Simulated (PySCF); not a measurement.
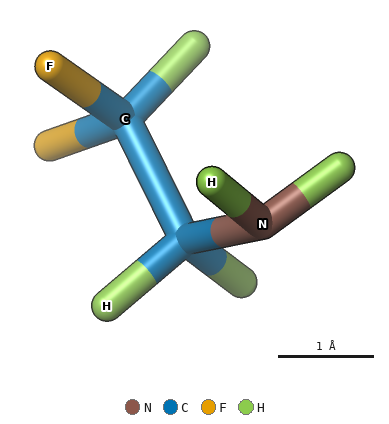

**Figure 1.** The input geometry (stick view, seen at a tilt). Bond lengths as drawn: C–C 1.51 Å, C–F 1.36 Å, C–H 1.10 Å, C–N 1.44 Å and H–N 1.02 Å.

Frequency calculation of C$_{2}$H$_{5}$F$_{2}$N

C$_{2}$H$_{5}$F$_{2}$N, SMILES NCC(F)F, computed with PBE0/pcSseg-1 displacements along normal modes, gas phase (PySCF 2.14.0).

The input sets isotopic masses.

Input file:
```
{"job": {"xc": "PBE0", "basis": "pcSseg-1", "grid": 2, "temperatures": [100, 700], "kind": "vib", "mass_numbers": [14, 12, 13, 19, 19, 1, 1, 1, 1, 1]}, "charge": 0, "multiplicity": 1}
N      1.474296     0.237295    -0.011005
C      0.273757    -0.463267     0.378391
C     -1.002470     0.058419    -0.240617
F     -2.070898    -0.627936     0.243120
F     -1.170365     1.369441     0.098367
H      1.654214     0.145895    -1.006869
H      1.387987     1.229656     0.190283
H      0.149031    -0.403147     1.466959
H      0.366476    -1.526757     0.128519
H     -1.026497    -0.000982    -1.337260
```

The first line tells a small driver script what to run in PySCF; the rest is the geometry in Å.

Machine: 1 CPU thread, shared host.

Command:
```bash
OMP_NUM_THREADS=1 python <driver script> task.json out
```

The program's output:
```
mode    cm-1    km/mol   phi_rrr   E(+)/cm-1  E(-)/cm-1
  1    123.63     1.19      15.0      25.71      24.93
  2    237.51     7.74     -23.0      42.41      44.18
  3    326.40    60.04     -13.9      79.41      81.13
  4    433.13    13.64     -11.8      77.56      78.43
  5    490.43    10.67       5.0      88.94      88.45
  6    570.65     2.62     -53.7     100.81     104.77
  7    819.65   135.81    -229.7     141.47     158.16
  8    875.98    95.98    -133.9     153.80     163.39
  9   1012.95    21.91      63.2     184.87     180.27
 10   1100.01   172.65    -231.0     190.14     206.76
 11   1135.33    92.30     -42.1     202.92     205.88
 12   1153.35    22.59     278.5     217.96     197.96
 13   1205.02    13.70     -33.6     215.84     218.30
 14   1329.57    12.96     -25.7     238.88     240.69
 15   1377.83     3.18     -14.1     247.74     248.69
 16   1394.38    13.74      -5.2     251.17     251.45
 17   1424.71    17.06     -43.8     255.16     258.23
 18   1466.61     6.31     -70.1     261.58     266.68
 19   1658.17    29.18    -135.2     293.77     303.53
 20   3065.34    10.44   -1159.5     512.19     595.53
 21   3070.92    45.91    1048.3     593.72     518.50
 22   3123.46    17.30    -342.8     552.75     577.41
 23   3517.79     1.92    1620.1     694.87     578.42
 24   3608.19     8.69    -131.5     648.43     657.84
```

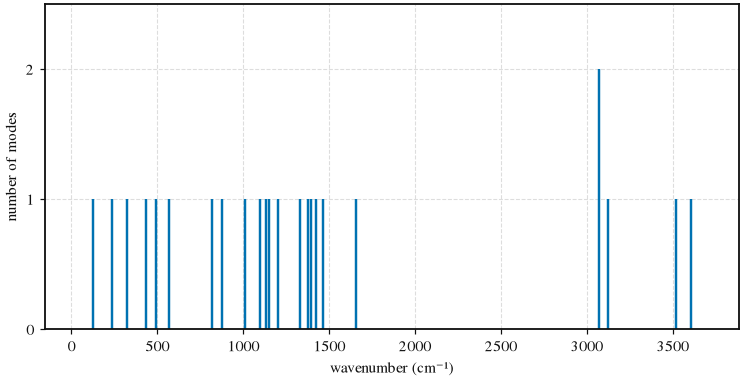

**Figure 2.** Harmonic vibrational wavenumbers from the force constants; neighbouring modes closer than 16 cm⁻¹ are counted in one stick. 24 modes from 124 to 3608 cm⁻¹, none imaginary.

Results in brief:

| quantity | value |
| --- | --- |
| outcome | converged |
| wavenumbers, lowest and highest | 124 and 3608 cm⁻¹ |
| wall time | 5.8 min |
| peak memory | 0.61 GiB |

Hardware: one thread of AMD EPYC 7B13. The machine was shared with other jobs.
